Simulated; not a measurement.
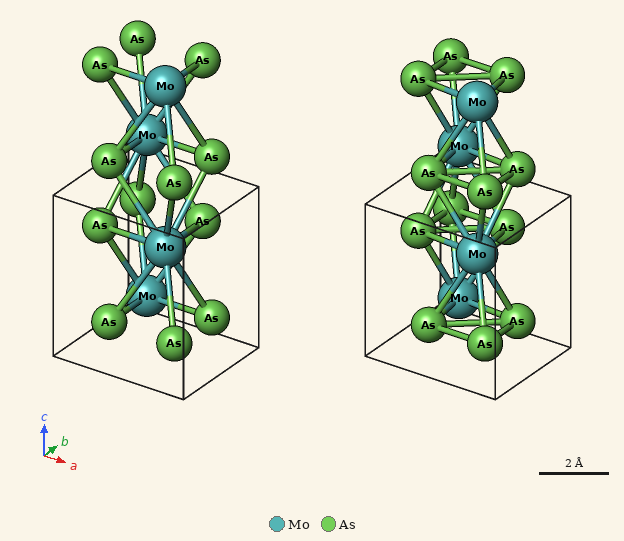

Two geometries of crystalline MoAs$_{3}$ (built on the Ni3Sn (D0_19)_194 type) (coarse preliminary run), drawn at one scale. One is the start of a relaxation, the other its converged end. A ball-and-stick model of the cell of the calculation, repeated 1 × 1 × 2 with one cell outlined, seen slightly off an axis.

All numbers below come from DFT PBE, scalar-relativistic, plane waves, PAW. Set-up: plane-wave cutoff 420 eV; k-point mesh 3 × 3 × 4; occupations gaussian; smearing width 0.1 eV; no spin polarisation; cell and atoms relaxed; force threshold 0.04 eV/Å; at most 70 steps.

> Which one is relaxed?

The right one is the relaxed one. Case: Ni3Sn (D0_19) type (P6_3/mmc, No. 194). The energy falls by 218 meV per atom in 5 accepted moves (6 points after the start). The largest force component goes from 1.5 to 0.003 eV/Å. Pressure: −10.00 GPa at the start and −0.02 GPa at the end. The SCF was repeated once at an unchanged geometry on a basis and grid sized afresh for the cell, which shifted the energy by 0.2 meV per atom at most. The largest moves relative to the cell, 0.24 Å, are those of As atoms. Mo stays in place. The volume changes by −5.6 %, with a = b 6.083 → 6.080 Å (−0.1 %), c 4.883 → 4.612 Å (−5.5 %). Near-neighbour distances that change, for instance: As–As 3.035 → 2.622 Å, As–As 3.048 → 3.458 Å, As–Mo 3.005 → 2.758 Å, As–Mo 3.042 → 3.050 Å. Among the angles between lasting bonds that change: Mo–As–Mo 179.9° → 170.9°, Mo–As–Mo 108.7° → 113.4°, Mo–As–Mo 90.0° → 92.5°. The space group stays P6_3/mmc (No. 194).

Time and hardware: the PBE cell relaxation behind this (8 atoms in its input) took 65 s (wall time) on one thread of Intel Xeon Platinum 8259CL (Skylake/Cascade Lake), with a peak memory of 0.54 GiB. Launch command: `dft run input.yaml --threads 1 --pin off --max-ram 2560MiB --backend cpu --events-out ev --progress --plain --runs-dir out`. The host was shared with other jobs. The program was a development build.
